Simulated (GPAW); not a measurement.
# Band edges of 5 elemental monolayers below the vacuum level

Where do the band edges of these layers lie against the vacuum, how would they line up in contact, and how far do functional and basis move them?

How it was computed: GPAW 26.7.0 with PAW setups. Cells and atoms relaxed with plane waves and PBE; single points at that geometry with a dipole layer: plane waves (PBE, LDA) and dzp orbitals (PBE). IE and EA are the highest filled and lowest empty Kohn-Sham levels on the mesh below the vacuum level of the upper face; the step is the upper less the lower vacuum level.

Results:

```
            layer  a (Å)    IE    EA  IE LDA  EA LDA  IE dzp  step
 blue phosphorene  3.283  6.17  4.24    6.35    4.53    5.98  0.00
         arsenene  3.608  5.37  3.75    5.60    4.06    5.27  0.00
black phosphorene  4.623  5.05  4.14    5.22    4.40    4.92  0.00
       antimonene  4.112  4.85  3.55    5.09    3.85    4.69  0.00
   black arsenene  4.751  4.68  3.83    4.93    4.12    4.62  0.00
```

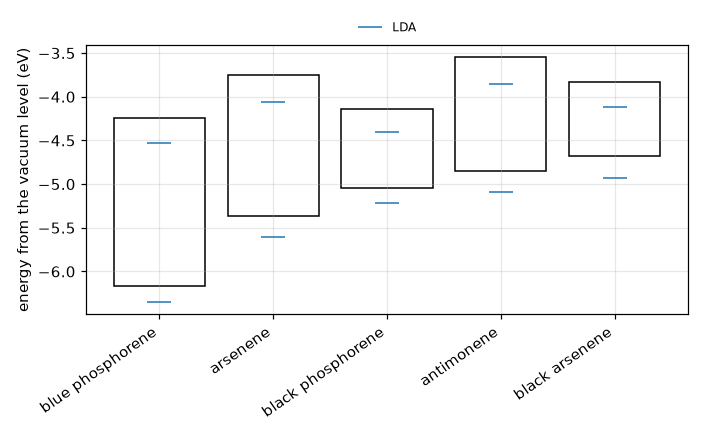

PBE gaps (boxes) below the vacuum level, with the LDA edges.

What this shows: The ionisation energy runs from 6.17 eV (blue phosphorene) to 4.68 eV (black arsenene), and the gap on the mesh, IE − EA, from 0.85 eV (black arsenene) to 1.93 eV (blue phosphorene). LDA changes IE by +0.17 to +0.25 eV and the gap by −0.11 to −0.04 eV; the orbital basis changes IE by −0.19 to −0.06 eV. By Anderson's rule, blue phosphorene beside black arsenene has a valence offset of 6.17 − 4.68 = 1.49 eV and a conduction offset of 4.24 − 3.83 = 0.41 eV, a staggered (type II) line-up.

What the numbers leave out: Energies are in eV, PBE unless marked. Semilocal gaps are too small, edges off the mesh are missed, and spin-orbit coupling is left out; stability of the layers wasn't tested. Anderson's rule ignores the charge that moves at a real contact.

Wall times in the study that this comes from, which may hold more runs than are used here (GPAW, P; As; Sb, 2 to 4 atoms, k-mesh 6×8 to 12×12), all on 1 thread of Arm Neoverse V2, shared host:

| run | level | cutoff | basis | runs | wall time |
| --- | --- | --- | --- | --- | --- |
| relaxation | PBE | 600 eV | – | 5 | 25 s to 11 min each |
| whole script | PBE | various | various | 10 | 5.7 to 33 s each |
| whole script | LDA | 400 eV | – | 5 | 5.3 to 25 s each |

[Logs are printed without paths, hosts, clocks, repeated set-up lines and the standing remarks that a program may print on its own settings, such as how far it seeks lower states.]
